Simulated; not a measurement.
## Single-point calculation, with input and output: Ca2Sc

Ca2Sc (3 atoms in the cell), computed with DFT, PBE, plane waves, PAW, Ueff = 5 eV on Sc d, no spin polarisation.

The structure was made by swapping elements on the sites of another compound; it need not be a known phase.

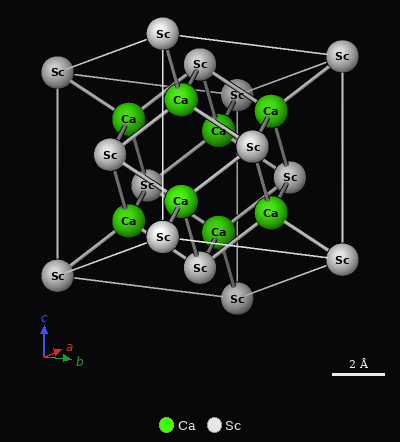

Fig. 1: The structure (ball-and-stick view of the cell 4 times as large as that of the calculation, set on its symmetry axes, seen at an oblique angle).

### Input
```yaml
crystal:
  lattice:
    - [0.0, 4.0291528833, 4.0291528833]
    - [4.0291528833, 0.0, 4.0291528833]
    - [4.0291528833, 4.0291528833, 0.0]
  atoms:
    - { symbol: Ca, position: [0.25, 0.25, 0.25] }
    - { symbol: Ca, position: [0.75, 0.75, 0.75] }
    - { symbol: Sc, position: [0.0, 0.0, 0.0] }
basis:
  ecutwfc: 420
kpoints:
  mp_grid: { grid: [3, 3, 3] }
hamiltonian:
  xc: pbe
  hubbard: { sites: [{ species: Sc, l: d, u_eff: 5.0 }], double_counting: fll }
scf:
  occupations: { method: gaussian, width: 0.1 }
output:
  forces: true
  eigenvalues: true
  stress: true
```

Machine: 1 thread of Arm Neoverse V1, 112 GiB of memory available, shared host.

Command:
```bash
dft run input.yaml --threads 1 --pin off --max-ram 2560MiB --backend cpu --events-out ev --progress --plain --runs-dir out
```

### The program's output
```
Ca: projections on atomic orbitals take those of the free atom [Ne] 3s2 3p6 4s2, of charge +0.00 (hamiltonian.pseudopotentials.projection_atoms); the dataset's partial waves leave at most 2.9e-7 of an orbital's norm unspanned inside its sphere
Sc: projections on atomic orbitals take those of the free atom [Ne] 3s2 3p6 3d1 4s2, of charge +0.00 (hamiltonian.pseudopotentials.projection_atoms); the dataset's partial waves leave at most 3.7e-7 of an orbital's norm unspanned inside its sphere
Engine: dft, aarch64-unknown-linux-gnu
Pseudopotentials: kind: paw
Pseudopotential: Ca, paw, valence charge 10, recommended cutoff 420 eV (normal), Ca.paw
Pseudopotential: Sc, paw, valence charge 11, recommended cutoff 420 eV (normal), Sc.paw
Functional definition: PBE
  parameter kappa = 0.804
  parameter beta = 0.06672455060314922
  exchange = pbe_x(kappa = kappa, mu = beta*pi^2/3)
  correlation = pbe_c(beta = beta)
Crystal: 3 atoms, lattice volume = 130.819 Å³
Basis set: ecut = 420 eV, 2637 PW (Γ), exchange–correlation on 80×80×80 points (8 copies of the dense FFT grid, shifted against one another)
Bands: 20, of which v1, the nominal top of the filled ones, is band 16 counted from 1 (15 counted from 0)
Symmetry: 48 space group operations
Space group: Fm-3m (ITA 225), of the structure as read, at distance tolerance 5.1e-5 Å
k-points: 4 of 27
Non-local potential: Ca, projectors of the file, l = 0: 3, l = 1: 2, l = 2: 2
Non-local potential: Sc, projectors of the file, l = 0: 3, l = 1: 2, l = 2: 3, l = 3: 1
PAW form: soft (Blöchl's): semilocal exchange-correlation on the pseudo side does not see the compensation charge
PAW one-centre angular grid: Ca, 110 points (default); XC on 64 Gauss nodes
PAW one-centre angular grid: Sc, 590 points (default); XC on 64 Gauss nodes
Initial density: superposition of atomic densities (chi_scale 0.1, normalization cell, long waves kept (reshape's long-wave potential 0.00 eV rms))
Initial wavefunctions: pseudopotential atomic-orbital guess
Functional: x = pbe(κ = 0.804, μ = 0.2195149727645171), c = pbe(β = 0.06672455060314922)
SCF iter   1: F=—  HF=-5765.788273 eV  |F-HF|=—  |Δ(HF+E_count)|=         —  Δρ=4.08e-2  dr2=5.41e0  ethr=3.10e-3  ⟨swp⟩=7.5  Hψ=460  notcnv=0
preconditioner: auto → Kerker (q_TF=auto, 2.146 Å⁻¹)  [metal: Δε(μ)=0.054 eV  Ē_g=2.190 eV  σ=0.100 eV  W_gap=0.29  n_scr=14 (ndim 8)  ℏωp=8.6 eV  f_vac=0.000  D(μ)=17.40/eV (n_scr^D=258)]
SCF iter   2: F=—  HF=-5764.354542 eV  |F-HF|=—  |Δ(HF+E_count)|=    1.43e0  Δρ=2.03e-2  dr2=1.51e0  ethr=3.10e-3  ⟨swp⟩=3.2  Hψ=210  notcnv=0
SCF iter   3: F=—  HF=-5764.152531 eV  |F-HF|=—  |Δ(HF+E_count)|=   2.02e-1  Δρ=3.42e-2  dr2=2.84e0  ethr=3.10e-3  ⟨swp⟩=6.8  Hψ=821  notcnv=0  recentre
automatic band count: the SCF goes on with 24 bands, as 20 were too few: the levels above may hold too much charge
SCF iter   4: F=—  HF=-5764.209209 eV  |F-HF|=—  |Δ(HF+E_count)|=   5.67e-2  Δρ=1.61e-2  dr2=8.13e-1  ethr=3.10e-3  ⟨swp⟩=3.0  Hψ=223  notcnv=0  defer=1
SCF iter   5: F=—  HF=-5764.084829 eV  |F-HF|=—  |Δ(HF+E_count)|=   1.24e-1  Δρ=6.71e-3  dr2=1.32e-1  ethr=2.62e-3  ⟨swp⟩=2.5  Hψ=130  notcnv=0
SCF iter   6: F=—  HF=-5764.319568 eV  |F-HF|=—  |Δ(HF+E_count)|=   2.35e-1  Δρ=2.58e-2  dr2=1.72e0  ethr=4.26e-4  ⟨swp⟩=2.5  Hψ=225  notcnv=0  defer=1  recentre
SCF iter   7: F=—  HF=-5764.160950 eV  |F-HF|=—  |Δ(HF+E_count)|=   1.59e-1  Δρ=1.34e-2  dr2=4.47e-1  ethr=4.26e-4  ⟨swp⟩=2.2  Hψ=148  notcnv=0  defer=4
SCF iter   8: F=—  HF=-5764.072330 eV  |F-HF|=—  |Δ(HF+E_count)|=   8.86e-2  Δρ=2.57e-3  dr2=5.25e-3  ethr=4.26e-4  ⟨swp⟩=2.0  Hψ=103  notcnv=0  defer=4
SCF iter   9: F=—  HF=-5764.065615 eV  |F-HF|=—  |Δ(HF+E_count)|=   6.72e-3  Δρ=8.63e-3  dr2=2.09e-1  ethr=1.69e-5  ⟨swp⟩=2.5  Hψ=192  notcnv=0  defer=4
SCF iter  10: F=—  HF=-5764.035529 eV  |F-HF|=—  |Δ(HF+E_count)|=   3.01e-2  Δρ=3.23e-3  dr2=2.68e-2  ethr=1.69e-5  ⟨swp⟩=2.8  Hψ=194  notcnv=0  defer=3
SCF iter  11: F=—  HF=-5764.030157 eV  |F-HF|=—  |Δ(HF+E_count)|=   5.37e-3  Δρ=2.80e-3  dr2=2.21e-2  ethr=1.69e-5  ⟨swp⟩=1.2  Hψ=94  notcnv=0  defer=3
SCF iter  12: F=—  HF=-5764.029609 eV  |F-HF|=—  |Δ(HF+E_count)|=   5.49e-4  Δρ=2.19e-3  dr2=1.25e-2  ethr=1.69e-5  ⟨swp⟩=1.0  Hψ=92  notcnv=0  defer=3
SCF iter  13: F=—  HF=-5764.028467 eV  |F-HF|=—  |Δ(HF+E_count)|=   1.14e-3  Δρ=2.46e-3  dr2=1.74e-2  ethr=1.69e-5  ⟨swp⟩=1.2  Hψ=93  notcnv=0  defer=3
SCF iter  14: F=—  HF=-5764.025893 eV  |F-HF|=—  |Δ(HF+E_count)|=   2.57e-3  Δρ=1.00e-3  dr2=1.72e-3  ethr=1.69e-5  ⟨swp⟩=1.5  Hψ=106  notcnv=0  defer=1
SCF iter  15: F=—  HF=-5764.023934 eV  |F-HF|=—  |Δ(HF+E_count)|=   1.96e-3  Δρ=8.07e-4  dr2=1.43e-3  ethr=5.56e-6  ⟨swp⟩=1.5  Hψ=96  notcnv=0  defer=1
SCF iter  16: F=—  HF=-5764.023241 eV  |F-HF|=—  |Δ(HF+E_count)|=   6.93e-4  Δρ=2.50e-3  dr2=2.06e-2  ethr=4.61e-6  ⟨swp⟩=1.8  Hψ=100  notcnv=0  defer=1  recentre
SCF iter  17: F=—  HF=-5764.021995 eV  |F-HF|=—  |Δ(HF+E_count)|=   1.25e-3  Δρ=3.80e-4  dr2=3.90e-4  ethr=4.61e-6  ⟨swp⟩=2.0  Hψ=109  notcnv=0  defer=1
SCF iter  18: F=—  HF=-5764.021364 eV  |F-HF|=—  |Δ(HF+E_count)|=   6.32e-4  Δρ=3.43e-4  dr2=3.39e-4  ethr=1.26e-6  ⟨swp⟩=2.0  Hψ=111  notcnv=0  defer=1
SCF iter  19: F=—  HF=-5764.021350 eV  |F-HF|=—  |Δ(HF+E_count)|=   1.37e-5  Δρ=3.32e-4  dr2=2.94e-4  ethr=1.10e-6  ⟨swp⟩=1.0  Hψ=94  notcnv=0  defer=1
SCF iter  20: F=—  HF=-5764.021008 eV  |F-HF|=—  |Δ(HF+E_count)|=   3.42e-4  Δρ=4.15e-4  dr2=4.91e-4  ethr=9.47e-7  ⟨swp⟩=1.8  Hψ=100  notcnv=0  defer=1
SCF iter  21: F=—  HF=-5764.020647 eV  |F-HF|=—  |Δ(HF+E_count)|=   3.61e-4  Δρ=3.00e-4  dr2=1.80e-4  ethr=9.47e-7  ⟨swp⟩=2.0  Hψ=111  notcnv=0  defer=1
SCF iter  22: F=—  HF=-5764.020633 eV  |F-HF|=—  |Δ(HF+E_count)|=   1.39e-5  Δρ=2.96e-4  dr2=1.74e-4  ethr=5.79e-7  ⟨swp⟩=1.0  Hψ=94  notcnv=0  defer=1
SCF iter  23: F=—  HF=-5764.020744 eV  |F-HF|=—  |Δ(HF+E_count)|=   1.11e-4  Δρ=2.33e-4  dr2=8.94e-5  ethr=5.61e-7  ⟨swp⟩=1.0  Hψ=94  notcnv=0  defer=1
SCF iter  24: F=—  HF=-5764.021303 eV  |F-HF|=—  |Δ(HF+E_count)|=   5.59e-4  Δρ=2.00e-4  dr2=6.84e-5  ethr=2.88e-7  ⟨swp⟩=2.0  Hψ=122  notcnv=0  defer=1
SCF iter  25: F=—  HF=-5764.021945 eV  |F-HF|=—  |Δ(HF+E_count)|=   6.41e-4  Δρ=1.88e-4  dr2=6.07e-5  ethr=2.21e-7  ⟨swp⟩=2.0  Hψ=156  notcnv=0  defer=1
SCF iter  26: F=—  HF=-5764.022841 eV  |F-HF|=—  |Δ(HF+E_count)|=   8.96e-4  Δρ=2.68e-4  dr2=1.07e-4  ethr=1.96e-7  ⟨swp⟩=2.2  Hψ=158  notcnv=0  defer=1
SCF iter  27: F=—  HF=-5764.021764 eV  |F-HF|=—  |Δ(HF+E_count)|=   1.08e-3  Δρ=2.09e-4  dr2=5.11e-5  ethr=1.96e-7  ⟨swp⟩=2.5  Hψ=160  notcnv=0  defer=1
SCF iter  28: F=—  HF=-5764.023243 eV  |F-HF|=—  |Δ(HF+E_count)|=   1.48e-3  Δρ=3.74e-4  dr2=1.90e-4  ethr=1.65e-7  ⟨swp⟩=3.0  Hψ=178  notcnv=0  defer=1  recentre
SCF iter  29: F=—  HF=-5764.022403 eV  |F-HF|=—  |Δ(HF+E_count)|=   8.40e-4  Δρ=2.66e-4  dr2=8.43e-5  ethr=1.65e-7  ⟨swp⟩=2.0  Hψ=122  notcnv=0  defer=1
SCF iter  30: F=—  HF=-5764.021884 eV  |F-HF|=—  |Δ(HF+E_count)|=   5.19e-4  Δρ=2.34e-4  dr2=6.67e-5  ethr=1.65e-7  ⟨swp⟩=2.0  Hψ=173  notcnv=0  defer=1
SCF iter  31: F=—  HF=-5764.020672 eV  |F-HF|=—  |Δ(HF+E_count)|=   1.21e-3  Δρ=2.41e-4  dr2=7.27e-5  ethr=1.65e-7  ⟨swp⟩=3.0  Hψ=200  notcnv=0  defer=1
SCF iter  32: F=—  HF=-5764.019158 eV  |F-HF|=—  |Δ(HF+E_count)|=   1.51e-3  Δρ=3.91e-4  dr2=2.11e-4  ethr=1.65e-7  ⟨swp⟩=2.8  Hψ=173  notcnv=0  defer=1  recentre
SCF iter  33: F=—  HF=-5764.021733 eV  |F-HF|=—  |Δ(HF+E_count)|=   2.58e-3  Δρ=2.00e-4  dr2=3.94e-5  ethr=1.65e-7  ⟨swp⟩=3.0  Hψ=192  notcnv=0  defer=1
SCF iter  34: F=—  HF=-5764.024996 eV  |F-HF|=—  |Δ(HF+E_count)|=   3.26e-3  Δρ=6.08e-4  dr2=5.74e-4  ethr=1.27e-7  ⟨swp⟩=3.0  Hψ=199  notcnv=0  defer=1  recentre
SCF iter  35: F=—  HF=-5764.024549 eV  |F-HF|=—  |Δ(HF+E_count)|=   4.47e-4  Δρ=5.66e-4  dr2=5.16e-4  ethr=1.27e-7  ⟨swp⟩=2.0  Hψ=114  notcnv=0  defer=1
SCF iter  36: F=—  HF=-5764.022200 eV  |F-HF|=—  |Δ(HF+E_count)|=   2.35e-3  Δρ=2.90e-4  dr2=1.67e-4  ethr=1.27e-7  ⟨swp⟩=3.0  Hψ=184  notcnv=0  defer=1
SCF iter  37: F=—  HF=-5764.021707 eV  |F-HF|=—  |Δ(HF+E_count)|=   4.94e-4  Δρ=1.93e-4  dr2=5.13e-5  ethr=1.27e-7  ⟨swp⟩=2.0  Hψ=121  notcnv=0  defer=1
SCF iter  38: F=—  HF=-5764.020992 eV  |F-HF|=—  |Δ(HF+E_count)|=   7.14e-4  Δρ=2.10e-4  dr2=5.95e-5  ethr=1.27e-7  ⟨swp⟩=4.2  Hψ=457  notcnv=0
Mixer restart at iter 38: flushing history
iteration 38: the SCF's residuals had fallen too slowly under its mixing. It goes on by minimising its free energy, and can end on another state than longer mixing would; under `scf.algorithm: density_mixing` no SCF does so, but by `scf.convergence.dm_fallback`
SCF iter  39: F=—  HF=-5764.305282 eV  |F-HF|=—  |Δ(HF+E_count)|=   2.84e-1  Δρ=5.00e-3  dr2=3.15e-2  ethr=1.27e-7  ⟨swp⟩=4.5  Hψ=882  notcnv=0
SCF iter  40: F=—  HF=-5764.302861 eV  |F-HF|=—  |Δ(HF+E_count)|=   2.42e-3  Δρ=1.62e-3  dr2=3.31e-3  ethr=1.27e-7  ⟨swp⟩=5.5  Hψ=536  notcnv=0
SCF iter  41: F=—  HF=-5764.301767 eV  |F-HF|=—  |Δ(HF+E_count)|=   1.09e-3  Δρ=3.58e-4  dr2=2.90e-4  ethr=1.27e-7  ⟨swp⟩=5.0  Hψ=444  notcnv=0
SCF iter  42: F=—  HF=-5764.301722 eV  |F-HF|=—  |Δ(HF+E_count)|=   4.54e-5  Δρ=9.26e-5  dr2=1.33e-5  ethr=1.27e-7  ⟨swp⟩=4.0  Hψ=409  notcnv=0
SCF iter  43: F=-5764.301718 eV  HF=-5764.301718 eV  |F-HF|=1.36e-8  |Δ(HF+E_count)|=   3.44e-6  Δρ=5.20e-6  dr2=2.89e-8  ethr=3.23e-10  ⟨swp⟩=5.8  Hψ=427  notcnv=0
SCF iter  44: F=-5764.301718 eV  HF=-5764.301718 eV  |F-HF|=1.36e-8  |Δ(HF+E_count)|=  3.64e-11  Δρ=5.20e-6  dr2=2.89e-8  ethr=9.31e-11  ⟨swp⟩=2.8  Hψ=365  notcnv=0
SCF 1 converged in 44 iterations: F = -5764.301718 eV  dr2 = 2.89e-8
  greatest PAW one-centre occupation: 0.998 electrons in one spin orbital (limit 2), on the Sc atom at site 2 (counted from 0), in its partial waves of l = 0
```

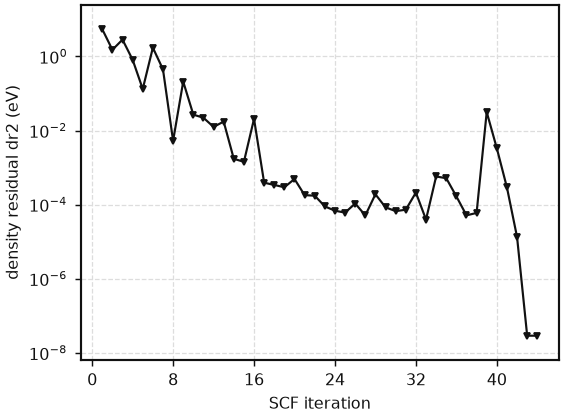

Fig. 2: Convergence of the self-consistent field: density residual dr2 against the SCF iteration. The residual saws up and down around 1.5 × 10⁻⁴ from about step 17 to 38 before it settles.

```
SCF converged after 44 iterations
Free energy (F): -5764.301718 eV
Harris-Foulkes:  -5764.301718 eV  (|F-HF|=1.36e-8)
Internal energy: -5764.260080 eV  (E = F + TS)
E sigma→0 (E₀):  -5764.280899 eV
Entropy (-TS):   -0.041639 eV (-13.880 meV/atom)
Fermi energy:    4.772360 eV
--- Per-component energies (eV) ---
  E_band       = -590.317964
  E_kinetic    = 808.598922
  E_local      = -2930.901916  (includes V_loc(G=0)·N_el)
  E_nonlocal   = 211.603036
  E_hartree    = 1014.173094
  E_xc         = -373.566018
  E_vxc        = -464.496078  (∫ρ·V_xc dr)
  E_hubbard    = 2.615037  (on-site DFT+U / exact-exchange correction)
  E_vhub       = 1.175779  (the Hubbard potential's part of the band-sum identity)
  E_paw        = -2671.842836  (= ΣΔE_a)
  E_vpaw       = -244.635399  (= ΣTr[D̂ρ^β])
  E_aug_tail   = -0.000002  (compensation charges beyond the density's cutoff)
  E_ewald      = -1824.939398
  E_smearing   = -0.041639  (= −TS)
  E_closure    = -0.000000  (closes the sum)
  Σ components = -5764.301718   (vs F -5764.301718, Δ=0.00e0)
--- Forces (eV/Å), atoms counted from 1 ---
  atom   1  Ca    -0.00000000     0.00000000     0.00000000
  atom   2  Ca    -0.00000000    -0.00000000     0.00000000
  atom   3  Sc    -0.00000000     0.00000000     0.00000000
  max |Σ_I F_I| component: 3.70e-17 eV/Å
--- Stress (GPa, compression-positive) ---
        0.514969      -0.000000       0.000000
        0.000000       0.514969       0.000000
       -0.000000       0.000000       0.514969
  P = ⅓ Tr σ = 0.5150 GPa (5.150 kbar)
--- Band table (eV) ---
  k-point 0: bands = ["-46.7289", "-37.2939", "-37.2849", "-25.3194", "-25.3194", "-25.3194", "-18.3069", "-18.3069", "-18.3069", "-18.2708", "-18.2708", "-18.2708", "0.4767", "4.6344", "4.6344", "5.0690", "5.0690", "5.0690", "6.4797", "6.4797", "6.4797", "6.9918", "6.9918", "8.2725"]
  k-point 1: bands = ["-46.7288", "-37.2910", "-37.2798", "-25.3195", "-25.3195", "-25.3195", "-18.3036", "-18.2995", "-18.2995", "-18.2830", "-18.2809", "-18.2809", "1.2863", "3.6432", "4.7586", "4.7586", "5.2357", "5.2357", "5.9092", "6.3692", "6.3692", "6.9831", "6.9831", "7.1879"]
  k-point 2: bands = ["-46.7288", "-37.2917", "-37.2766", "-25.3197", "-25.3197", "-25.3193", "-18.3165", "-18.3165", "-18.3129", "-18.2736", "-18.2660", "-18.2660", "1.5531", "3.9170", "4.3053", "5.1259", "5.1263", "5.1263", "5.1269", "6.4677", "6.5374", "6.5374", "6.7975", "7.4424"]
  k-point 3: bands = ["-46.7288", "-37.2842", "-37.2819", "-25.3197", "-25.3196", "-25.3194", "-18.3231", "-18.3078", "-18.3074", "-18.2788", "-18.2754", "-18.2636", "2.3643", "3.3863", "3.5256", "4.6210", "4.8943", "5.4586", "6.1081", "6.1479", "6.5735", "6.6410", "6.9196", "7.0820"]
Occupation matrices written to [file]
```

### Summary

```tsv
quantity	value
outcome	converged
space group (tolerance 0.01 Å)	Fm-3m (225)
electrons treated	31
free energy	−5764.3017 eV
Fermi energy	4.772 eV
gap on the k-point mesh	none (metallic)
pressure	0.51 GPa
largest force (length of the vector)	under 0.001 eV/Å
wall time	12 s
peak memory	0.33 GiB
```

### Notes

Settings chosen away from the usual ones: kpoints.mp_grid.grid set to [3, 3, 3] (from [10, 10, 10]); hamiltonian.hubbard set to {"sites": [{"species": "Sc", "l": "d", "u_eff": 5.0}], "double_counting": "fll"}. These settings are looser than, or depart from, a standard set-up, so the numbers are not reference values for this system.
